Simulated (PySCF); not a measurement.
Input

```
{"job": {"kind": "nmr", "xc": "PBE0", "basis": "pcSseg-1"}, "charge": 0, "multiplicity": 1}
C      1.889993    -0.626975     0.576622
C      1.315602     0.544579    -0.171320
N      0.100272     0.742167    -0.470565
N     -0.859495    -0.153105    -0.201692
C     -2.206993     0.357461    -0.215638
H      1.386182    -0.756856     1.537526
H      1.760310    -1.546701     0.003243
H      2.949613    -0.477355     0.759757
H      1.994408     1.312037    -0.511259
H     -0.671840    -0.864569     0.502547
H     -2.492843     0.841703     0.726542
H     -2.272242     1.089853    -1.017080
H     -2.897354    -0.461752    -0.415003
```

Command:

```sh
OMP_NUM_THREADS=1 python probes_run.py task.json out
```

Geometry: GFN2-xTB.

Level of theory: PBE0/pcSseg-1, SCF density, gas phase, non-relativistic in PySCF 2.14.0.

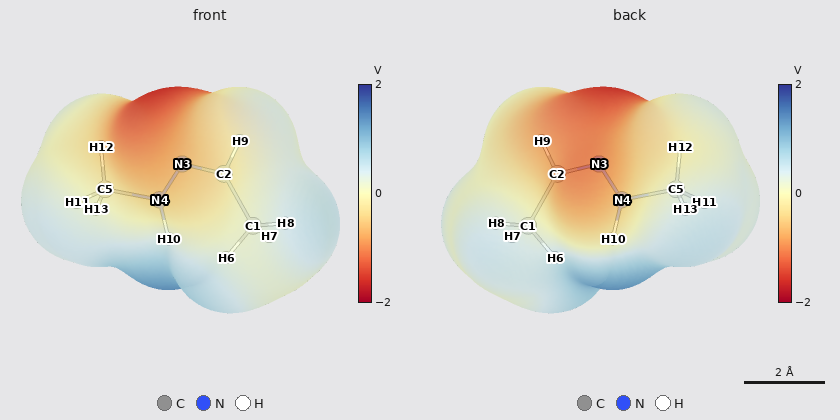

C3H8N2 (SMILES C/C=N\NC). The electrostatic potential painted on the density surface at 0.001 e/bohr³, seen from the front and from behind; the colour scale runs from red (negative) to blue (positive).

Which sites attract a positive test charge, and which a negative one?

Answer. A positive charge is drawn to the negative regions and a negative charge to the positive ones. The most negative region (about −1.5 V) lies over N3, the most positive (about +1.3 V) over H10. N3 is a likely acceptor of a hydrogen bond.

What dipole moment does the calculation give?

Answer. Its dipole moment is 2.00 D.

The PBE0/pcSseg-1 NMR shielding run behind this (13 atoms in its input) took 37 s of wall time on one thread (processor not recorded).
